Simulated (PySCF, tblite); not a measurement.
# IBr: electronic excitations

What do calculations give for the electronic excitations of IBr (`BrI`)?

Computed with tblite 0.8.0 and PySCF 2.14.0 and routines of our own; the level stands in each step. Atoms count from 0.

7 further runs of the same task are left out: 7 for a known fault of the program.

### Step 1. The system as given

2 atoms, charge 0, multiplicity 1; geometry from: start built from the parent or by distance geometry.

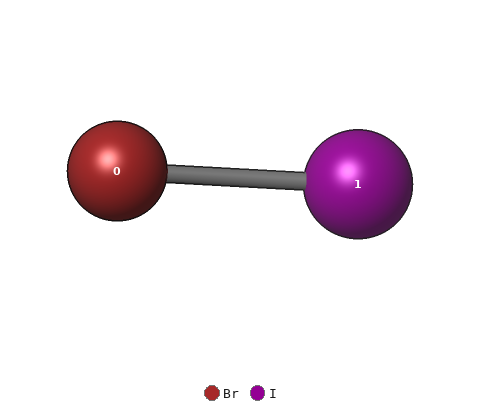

The starting geometry (bromine red, iodine purple).

### Step 2. Optimising the geometry with GFN2-xTB

What the job is given:

```
{"job": {"kind": "relax", "xc": "GFN2-xTB", "basis": "xTB"}, "charge": 0, "multiplicity": 1}
Br     1.296800    -0.006100    -0.005300
I     -1.291300     0.008700    -0.023000
```

Launch:

```sh
OMP_NUM_THREADS=1 python redox_run.py task.json out
```

The driver reads the jobs from task.json and runs them one after another.

The program printed:

```text
step      E/eV     max force
  0    -215.26344    1.219
  1    -215.30164    0.967
  2    -215.34152    0.542
  3    -215.35099    0.121
  4    -215.35157    0.012
  5    -215.35158    0.000
```

Step by step:

| step | energy from step 0 (eV) | largest force (eV/Å) |
| --- | --- | --- |
| 0 | 0.0000 | 1.2190 |
| 1 | -0.0382 | 0.9670 |
| 2 | -0.0781 | 0.5420 |
| 3 | -0.0875 | 0.1210 |
| 4 | -0.0881 | 0.0120 |
| 5 | -0.0881 | 0.0000 |

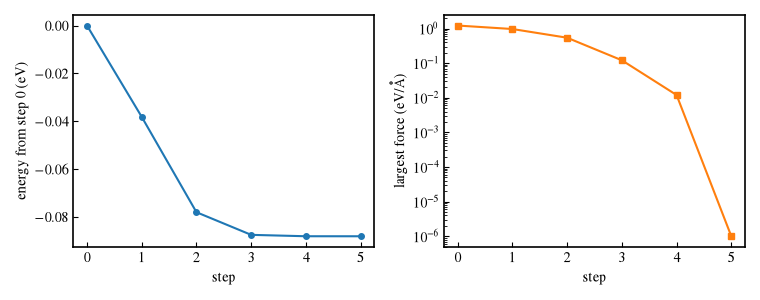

Energy and force, step by step.

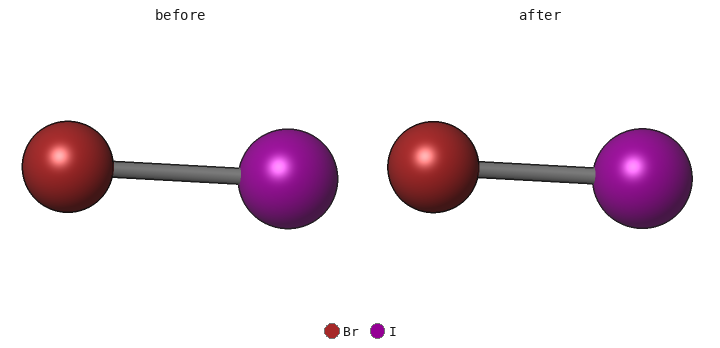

The geometry before (left) and after (right).

The bond:

| bond | before (Å) | after (Å) | change (Å) |
| --- | --- | --- | --- |
| Br0–I1 | 2.588 | 2.458 | -0.130 |

The next job starts from the end point, and lists it.

### Step 3. Vibrational analysis with GFN2-xTB

What the job is given:

```
{"job": {"kind": "ir", "xc": "GFN2-xTB", "basis": "xTB"}, "charge": 0, "multiplicity": 1}
Br     1.231622    -0.005745    -0.005729
I     -1.226108     0.008282    -0.022569
```

The program printed:

```text
mode    cm-1     km/mol
  1     267.2      0.02
ZPE 1.598  H(298)-E 11.489  G(298)-E -65.582 kJ/mol  S 258.50 J/(mol K)
```

Which atoms move in the most intense modes:

| cm⁻¹ | km/mol | atoms |
| --- | --- | --- |
| 267 | 0.0 | Br0 62 %, I1 38 % |

### Step 4. Optimising the geometry at PBE0-D3(BJ)/ma-def2-SVP

What the job is given:

```
{"job": {"xc": "PBE0", "basis": "ma-def2-SVP", "d3": "d3bj", "grid": 1, "kind": "geom"}, "charge": 0, "multiplicity": 1}
Br     1.231622    -0.005745    -0.005729
I     -1.226108     0.008282    -0.022569
```

The program printed:

```text
step   0  E = -2871.26369251  max force = 0.009570
step   1  E = -2871.26398072  max force = 0.001034
step   2  E = -2871.26398634  max force = 0.000092
optimisation converged
```

Run time: 5.2 s. Hardware: 1 thread of Arm Neoverse V2, shared host.

Relaxation path:

| step | energy from step 0 (eV) | largest force component (eV/Å) |
| --- | --- | --- |
| 0 | 0.0000 | 0.4921 |
| 1 | -0.0078 | 0.0532 |
| 2 | -0.0080 | 0.0047 |

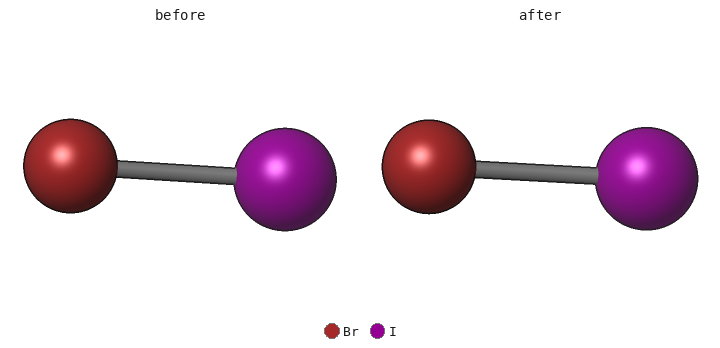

The geometry before (left) and after (right).

The bond:

| bond | before (Å) | after (Å) | change (Å) |
| --- | --- | --- | --- |
| Br0–I1 | 2.458 | 2.493 | +0.035 |

The next job starts from the end point, and lists it.

| at the end point | value |
| --- | --- |
| point group (found at 0.08 Å tolerance) | Cinfv |
| rotational constants (GHz, main isotopes) | 1.672, 1.672 |
| dipole moment (D) | 0.88 |

### Step 5. Harmonic vibrations (IBr): PBE0-D3(BJ)/ma-def2-SVP

What the job is given:

```
{"job": {"xc": "PBE0", "basis": "ma-def2-SVP", "d3": "d3bj", "grid": 2, "kind": "hessian"}, "charge": 0, "multiplicity": 1}
Br     1.248905    -0.012382     0.002196
I     -1.243397     0.014902    -0.030498
```

The program printed:

```text
coarse grid: 15360 points
cycle   1  E = -2869.1853210056  dE = -3.026e+01  |g| = 3.131e+00  |ddm| = 8.621e+00
cycle   2  E = -2865.1132423815  dE =  4.072e+00  |g| = 3.488e+00  |ddm| = 9.711e+00
cycle   3  E = -2870.5912620155  dE = -5.478e+00  |g| = 1.240e+00  |ddm| = 7.541e+00
cycle   4  E = -2871.1846454989  dE = -5.934e-01  |g| = 5.185e-01  |ddm| = 2.471e+00
cycle   5  E = -2871.2532851269  dE = -6.864e-02  |g| = 1.958e-01  |ddm| = 7.973e-01
cycle   6  E = -2871.2632952031  dE = -1.001e-02  |g| = 4.763e-02  |ddm| = 2.544e-01
cycle   7  E = -2871.2639502368  dE = -6.550e-04  |g| = 1.149e-02  |ddm| = 7.837e-02
cycle   8  E = -2871.2639820565  dE = -3.182e-05  |g| = 3.376e-03  |ddm| = 1.834e-02
cycle   9  E = -2871.2639860253  dE = -3.969e-06  |g| = 8.464e-04  |ddm| = 5.965e-03
final grid: 27120 points
cycle  10  E = -2871.2639911321  dE =  3.311e-07  |g| = 1.324e-03  |ddm| = 3.295e-03
cycle  11  E = -2871.2639903243  dE =  8.078e-07  |g| = 2.103e-03  |ddm| = 4.940e-03
cycle  12  E = -2871.2639917759  dE = -1.452e-06  |g| = 7.954e-05  |ddm| = 2.881e-03
cycle  13  E = -2871.2639917779  dE = -2.067e-09  |g| = 3.435e-06  |ddm| = 1.046e-04
cycle  14  E = -2871.2639917779  dE =  3.638e-12  |g| = 8.101e-07  |ddm| = 4.326e-06
converged SCF energy = -2871.2639917779

mode    cm-1
  1     272.1
ZPE 1.628  H(298)-E 11.502  G(298)-E -65.600 kJ/mol  S 258.60 J/(mol K)
```

Wall time 15 s (1 thread of Arm Neoverse V2, shared host); peak memory 0.67 GiB.

Zero-point energy 1.63 kJ/mol (xTB gave 1.60).

### Step 6. Single point (IBr): wB97X-D3(BJ)/ma-def2-TZVP

Geometry: PBE0-D3(BJ)/ma-def2-SVP.

What the job is given:

```
{"job": {"kind": "sp", "xc": "wB97X", "basis": "ma-def2-TZVP", "d3": "d3bj", "grid": 2}, "charge": 0, "multiplicity": 1}
Br     1.248905    -0.012382     0.002196
I     -1.243397     0.014902    -0.030498
```

The program printed:

```text
coarse grid: 15360 points
cycle   1  E = -2870.1402012733  dE = -4.164e+01  |g| = 3.207e+00  |ddm| = 1.894e+01
cycle   2  E = -2868.8471280224  dE =  1.293e+00  |g| = 3.330e+00  |ddm| = 1.049e+01
cycle   3  E = -2871.6819400037  dE = -2.835e+00  |g| = 6.920e-01  |ddm| = 8.385e+00
cycle   4  E = -2871.8561000384  dE = -1.742e-01  |g| = 2.769e-01  |ddm| = 1.109e+00
cycle   5  E = -2871.8694752047  dE = -1.338e-02  |g| = 9.661e-02  |ddm| = 2.535e-01
cycle   6  E = -2871.8715313677  dE = -2.056e-03  |g| = 2.458e-02  |ddm| = 9.664e-02
cycle   7  E = -2871.8717533874  dE = -2.220e-04  |g| = 8.608e-03  |ddm| = 4.327e-02
cycle   8  E = -2871.8717762145  dE = -2.283e-05  |g| = 3.243e-03  |ddm| = 1.046e-02
cycle   9  E = -2871.8717806406  dE = -4.426e-06  |g| = 5.930e-04  |ddm| = 5.517e-03
final grid: 27120 points
cycle  10  E = -2871.8717833229  dE = -3.701e-07  |g| = 2.839e-04  |ddm| = 1.396e-03
cycle  11  E = -2871.8717833920  dE = -6.909e-08  |g| = 1.298e-04  |ddm| = 6.191e-04
cycle  12  E = -2871.8717834058  dE = -1.377e-08  |g| = 8.585e-05  |ddm| = 2.933e-04
cycle  13  E = -2871.8717834100  dE = -4.234e-09  |g| = 2.530e-05  |ddm| = 2.034e-04
converged SCF energy = -2871.8717834100
```

It took 1.8 s on 1 thread of Arm Neoverse V2, shared host.

### Step 7. Single point (IBr+ (doublet)): wB97X-D3(BJ)/ma-def2-TZVP

Geometry: PBE0-D3(BJ)/ma-def2-SVP, that of another charge or spin state.

What the job is given:

```
{"job": {"kind": "sp", "xc": "wB97X", "basis": "ma-def2-TZVP", "d3": "d3bj", "grid": 2}, "charge": 1, "multiplicity": 2}
Br     1.248905    -0.012382     0.002196
I     -1.243397     0.014902    -0.030498
```

The program printed:

```text
final grid: 27120 points
cycle   1  E = -2871.4922111351  dE = -1.984e-02  |g| = 1.093e-01  |ddm| = 4.541e-01
cycle   2  E = -2871.4941250339  dE = -1.914e-03  |g| = 7.841e-02  |ddm| = 2.044e-01
cycle   3  E = -2871.4960432029  dE = -1.918e-03  |g| = 1.157e-02  |ddm| = 7.985e-02
cycle   4  E = -2871.4961202526  dE = -7.705e-05  |g| = 5.684e-03  |ddm| = 1.505e-02
cycle   5  E = -2871.4961633902  dE = -4.314e-05  |g| = 2.633e-03  |ddm| = 9.948e-03
cycle   6  E = -2871.4961882847  dE = -2.489e-05  |g| = 2.040e-03  |ddm| = 7.667e-03
cycle   7  E = -2871.4962166299  dE = -2.835e-05  |g| = 1.311e-03  |ddm| = 1.129e-02
cycle   8  E = -2871.4962391598  dE = -2.253e-05  |g| = 6.045e-04  |ddm| = 1.687e-02
cycle   9  E = -2871.4962414565  dE = -2.297e-06  |g| = 8.952e-05  |ddm| = 6.851e-03
cycle  10  E = -2871.4962414754  dE = -1.887e-08  |g| = 3.750e-05  |ddm| = 2.874e-04
cycle  11  E = -2871.4962414800  dE = -4.646e-09  |g| = 2.250e-05  |ddm| = 1.760e-04
converged SCF energy = -2871.4962414800
```

It took 2.7 s on 1 thread of Arm Neoverse V2, shared host.

### Step 8. Relaxing the molecule with GFN2-xTB

This step treats IBr+ (doublet), labelled `Br[I+]` (the label fixes atoms and charge, not where charge and spin sit).

What the job is given:

```
{"job": {"kind": "relax", "xc": "GFN2-xTB", "basis": "xTB"}, "charge": 1, "multiplicity": 2}
Br     1.265100    -0.018500    -0.003100
I     -1.254100     0.023600    -0.053500
```

The program printed:

```text
step      E/eV     max force
  0    -199.59116    1.179
  1    -199.62619    0.889
  2    -199.65650    0.430
  3    -199.66203    0.086
  4    -199.66229    0.007
```

Step by step:

| step | energy from step 0 (eV) | largest force (eV/Å) |
| --- | --- | --- |
| 0 | 0.0000 | 1.1794 |
| 1 | -0.0350 | 0.8893 |
| 2 | -0.0653 | 0.4302 |
| 3 | -0.0709 | 0.0860 |
| 4 | -0.0711 | 0.0070 |

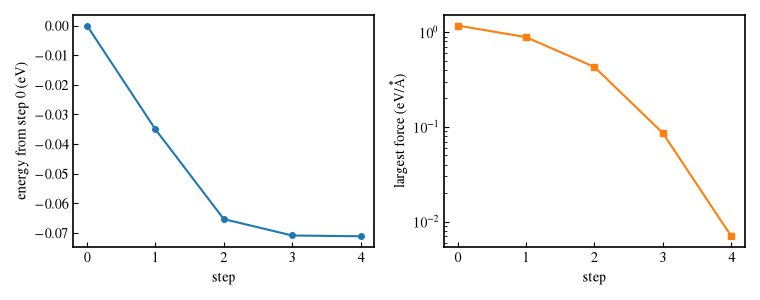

Energy and force, step by step.

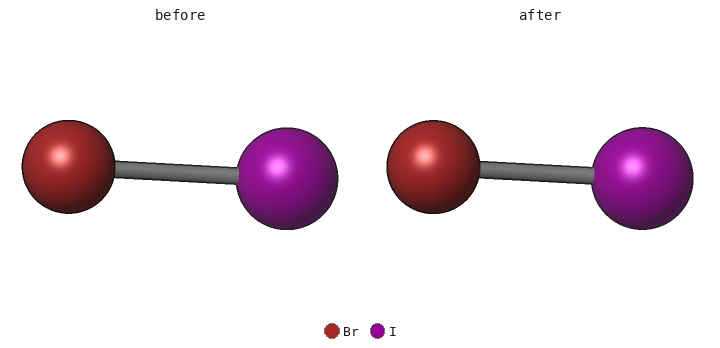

Before and after, at one scale.

The bond:

| bond | before (Å) | after (Å) | change (Å) |
| --- | --- | --- | --- |
| Br0–I1 | 2.520 | 2.411 | -0.109 |

The next job starts from the end point, and lists it.

### Step 9. Vibrational analysis with GFN2-xTB

What the job is given:

```
{"job": {"kind": "ir", "xc": "GFN2-xTB", "basis": "xTB"}, "charge": 1, "multiplicity": 2}
Br     1.210629    -0.017589    -0.004177
I     -1.199607     0.022646    -0.052422
```

The program printed:

```text
mode    cm-1     km/mol
  1     283.2      0.00
ZPE 1.694  H(298)-E 11.530  G(298)-E -67.039 kJ/mol  S 263.52 J/(mol K)
```

The strongest bands and the atoms that carry them (share of the mass-weighted mode):

| cm⁻¹ | km/mol | atoms |
| --- | --- | --- |
| 283 | 0.0 | Br0 62 %, I1 38 % |

### Step 10. Geometry optimisation at PBE0-D3(BJ)/ma-def2-SVP

This step treats IBr+ (doublet), labelled `Br[I+]` (the label fixes atoms and charge, not where charge and spin sit).

What the job is given:

```
{"job": {"xc": "PBE0", "basis": "ma-def2-SVP", "d3": "d3bj", "grid": 1, "kind": "geom"}, "charge": 1, "multiplicity": 2}
Br     1.210629    -0.017589    -0.004177
I     -1.199607     0.022646    -0.052422
```

The program printed:

```text
step   0  E = -2870.89616110  max force = 0.002101
step   1  E = -2870.89617407  max force = 0.001154
step   2  E = -2870.89617665  max force = 0.000076
optimisation converged
```

Run time: 6.8 s. Hardware: 1 thread of Arm Neoverse V2, shared host.

The steps of the relaxation:

| step | energy from step 0 (eV) | largest force component (eV/Å) |
| --- | --- | --- |
| 0 | 0.0000 | 0.1080 |
| 1 | -0.0004 | 0.0593 |
| 2 | -0.0004 | 0.0039 |

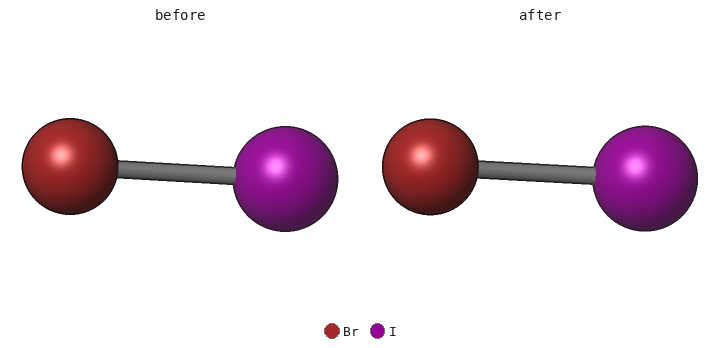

Before and after, at one scale.

The bond:

| bond | before (Å) | after (Å) | change (Å) |
| --- | --- | --- | --- |
| Br0–I1 | 2.411 | 2.405 | -0.006 |

The next job starts from the end point, and lists it.

| at the end point | value |
| --- | --- |
| point group (found at 0.08 Å tolerance) | Cinfv |
| rotational constants (GHz, main isotopes) | 1.796, 1.796 |
| ⟨S²⟩ | 0.752 |

### Step 11. Harmonic vibrations (IBr+ (doublet), Br[I+]): PBE0-D3(BJ)/ma-def2-SVP

What the job is given:

```
{"job": {"xc": "PBE0", "basis": "ma-def2-SVP", "d3": "d3bj", "grid": 2, "kind": "hessian"}, "charge": 1, "multiplicity": 2}
Br     1.207282    -0.019891    -0.001393
I     -1.196260     0.024948    -0.055206
```

The program printed:

```text
coarse grid: 15360 points
cycle   1  E = -2868.5950007581  dE = -2.962e+01  |g| = 2.256e+00  |ddm| = 6.132e+00
cycle   2  E = -2864.4348407595  dE =  4.160e+00  |g| = 2.723e+00  |ddm| = 1.145e+01
cycle   3  E = -2870.2916288459  dE = -5.857e+00  |g| = 8.153e-01  |ddm| = 1.047e+01
cycle   4  E = -2870.6136164363  dE = -3.220e-01  |g| = 6.349e-01  |ddm| = 1.988e+00
cycle   5  E = -2870.8695477521  dE = -2.559e-01  |g| = 1.767e-01  |ddm| = 7.357e-01
cycle   6  E = -2870.8952818341  dE = -2.573e-02  |g| = 4.638e-02  |ddm| = 2.893e-01
cycle   7  E = -2870.8961398304  dE = -8.580e-04  |g| = 6.660e-03  |ddm| = 4.997e-02
cycle   8  E = -2870.8961718297  dE = -3.200e-05  |g| = 2.239e-03  |ddm| = 1.354e-02
cycle   9  E = -2870.8961742520  dE = -2.422e-06  |g| = 1.631e-03  |ddm| = 4.884e-03
final grid: 27120 points
cycle  10  E = -2870.8961613572  dE =  5.853e-06  |g| = 3.314e-03  |ddm| = 6.930e-03
cycle  11  E = -2870.8961305790  dE =  3.078e-05  |g| = 7.522e-03  |ddm| = 1.527e-02
cycle  12  E = -2870.8961695579  dE = -3.898e-05  |g| = 2.017e-04  |ddm| = 1.018e-02
cycle  13  E = -2870.8961695947  dE = -3.675e-08  |g| = 8.210e-05  |ddm| = 3.090e-04
cycle  14  E = -2870.8961696062  dE = -1.156e-08  |g| = 1.596e-05  |ddm| = 3.594e-04
cycle  15  E = -2870.8961696065  dE = -3.006e-10  |g| = 4.978e-06  |ddm| = 4.823e-05
cycle  16  E = -2870.8961696066  dE = -3.547e-11  |g| = 1.486e-06  |ddm| = 1.416e-05
converged SCF energy = -2870.8961696066

mode    cm-1
  1     309.5
ZPE 1.851  H(298)-E 11.600  G(298)-E -66.769 kJ/mol  S 262.85 J/(mol K)
```

Wall time 21 s (1 thread of Arm Neoverse V2, shared host); peak memory 0.69 GiB.

Zero-point energy 1.85 kJ/mol (xTB gave 1.69).

(Continued in part 2 of 3.)
